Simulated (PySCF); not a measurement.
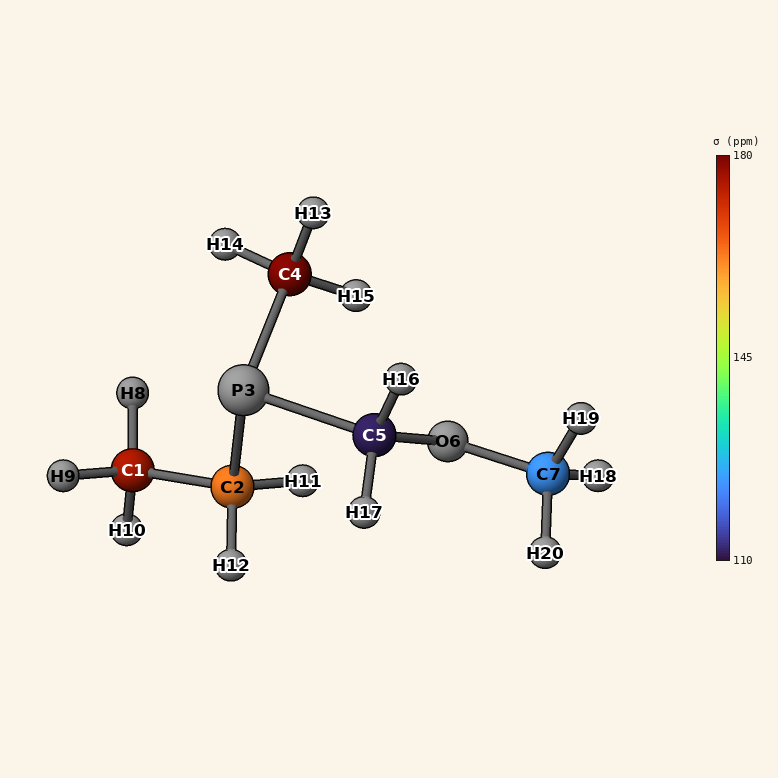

Atoms are coloured by their isotropic NMR shieldings (C only, the others grey). The geometry was computed by an optimisation with GFN2-xTB. No frequency run is at hand to confirm it as a minimum. Method: GIAO PBE0/pcSseg-1 NMR shielding, non-relativistic, gas phase (PySCF 2.14.0).

### Which C atom is the most shielded (lowest chemical shift)?

C4 (178.5 ppm).

### Which C atom is the least shielded (highest chemical shift)?

C5 (111.8 ppm).

### How wide is the range of C shifts?

66.7 ppm.

List the isotropic NMR shieldings of the C atoms.

| atom | σ (ppm) |
| --- | --- |
| C1 | 174.6 |
| C2 | 162.6 |
| C4 | 178.5 |
| C5 | 111.8 |
| C7 | 123.8 |

The geometry is semi-empirical. Around P such bond lengths and angles can be off by a tenth of an ångström or more and by several degrees, and values that hang on the shape move with them.

Time and hardware: the PBE0/pcSseg-1 NMR shielding run behind this (20 atoms in its input) took 77 s of wall time on one thread (processor not recorded).
